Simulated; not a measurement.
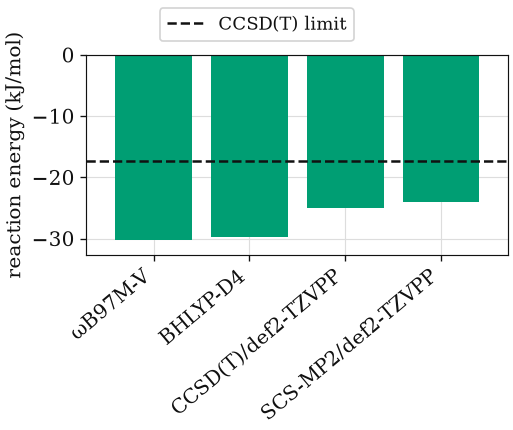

Electronic reaction energy of CH₄BISi (I[SiH]1BC1) + HF (F) → CH₄BFSi (F[SiH]1BC1) + HI (I) (SMILES in brackets) at several levels (functionals in def2-TZVPP unless a basis is named), isolated molecules at PBE0-D4 triple-zeta geometries, minima by their frequencies, no zero-point or thermal terms. The line is frozen-core CCSD(T) at the basis limit (MP2 extrapolated from triple and quadruple zeta, plus CCSD(T) less MP2 in a smaller set). The distance of CCSD(T)/def2-TZVPP and SCS-MP2/def2-TZVPP to the limit includes basis error. Core potentials past Kr. The limit lies 7.6 kJ/mol from CCSD(T)/def2-TZVPP, so the line itself is uncertain by a part of that.

### Which level comes closest to the line (CCSD(T) limit), and which misses most?

Closest SCS-MP2/def2-TZVPP (−24.1 kJ/mol), against −17.3 kJ/mol; farthest ωB97M-V (−30.3 kJ/mol).

### What do zero-point energy and temperature add?

Zero-point change −6.4 kJ/mol; at 298.15 K and 1 bar the CCSD(T) limit plus thermal terms gives an enthalpy of reaction of −25.4 and a free energy of −24.9 kJ/mol (harmonic PBE0-D4 modes, ideal gas).

Note: outer-core shells are correlated without core-valence functions, which makes the correlated values less sure; spin-orbit coupling is left out, and with I it can shift these values.
